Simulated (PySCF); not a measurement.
# C$_{2}$H$_{8}$CuNS (Cu(SMe2)(NH2)): what the fields show

| atom | x (Å) | y (Å) | z (Å) |
| --- | --- | --- | --- |
| Cu | -0.8084 | 0.1524 | -1.3142 |
| S | -0.6858 | 0.0330 | 0.8766 |
| C | 0.4742 | 1.3328 | 1.3624 |
| C | 0.3146 | -1.4382 | 1.1984 |
| H | 1.4112 | 1.2553 | 0.7943 |
| H | 0.6724 | 1.2744 | 2.4423 |
| H | -0.0089 | 2.2913 | 1.1318 |
| H | 1.2582 | -1.4010 | 0.6376 |
| H | 0.5084 | -1.5308 | 2.2768 |
| H | -0.2740 | -2.3004 | 0.8585 |
| N | -0.9057 | 0.3857 | -3.1184 |
| H | -0.1588 | -0.1037 | -3.6154 |
| H | -1.7668 | -0.0027 | -3.5084 |

Geometry: PBE0-D3(BJ)/def2-SVP.

Computed with wB97X-D/def2-SVPD, SCF density, gas phase (PySCF).

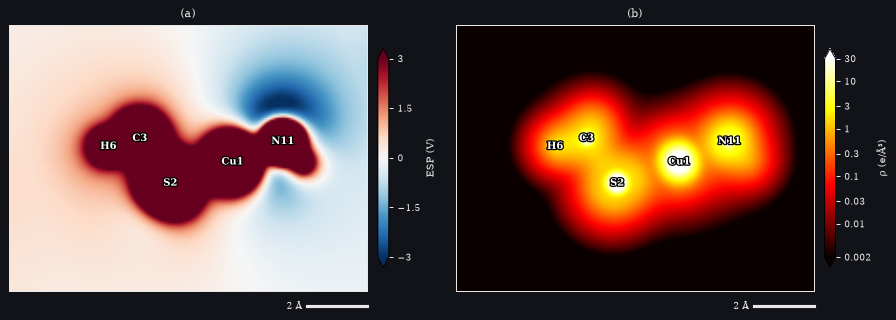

Figure 1. (a) electrostatic potential; (b) total electron density on the plane of atoms Cu1, S2 and C3.

Describe what can be read from this map.

Answer. The plane passes through Cu, S, C, H and N nuclei.
C–S (1.81 Å): ρ is about 1.3 e/Å³ halfway.
Cu–N (1.82 Å): ρ is about 0.89 e/Å³ halfway.
Cu–S (2.20 Å): ρ is about 0.62 e/Å³ halfway.
C–H (1.10 Å): ρ is about 1.9 e/Å³ halfway.
In this plane, outside the dense part of the molecule, the potential is most negative (−3.1 V) near N11.

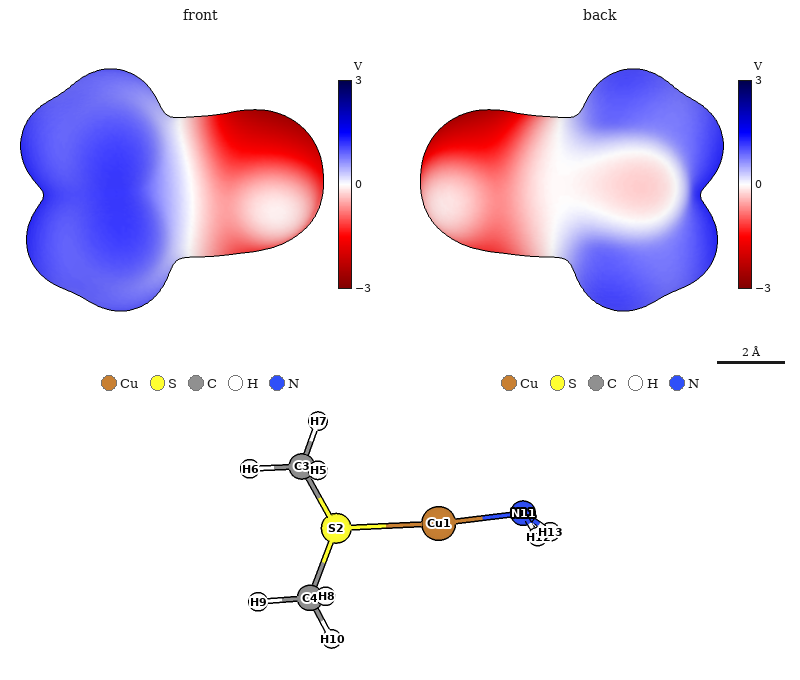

Figure 2. The electrostatic potential painted on the density surface at 0.001 e/bohr³, seen from the front and from behind; red is negative and blue positive. The bare structure is drawn below in the same view.

Where is the surface potential most negative and most positive?

Answer. The most negative region (about −2.5 V) lies over N11, the most positive (about +1.3 V) over H6 and H9. N11 is a likely acceptor of a hydrogen bond.

How polar is the molecule by this calculation?

Answer. Its dipole moment is 6.42 D.

Run time: the TDDFT wB97X-D/def2-SVPD run behind this (13 atoms in its input) took 39 s on one thread of Arm Neoverse V2, with a peak memory of 0.89 GiB. The host was shared with other jobs.
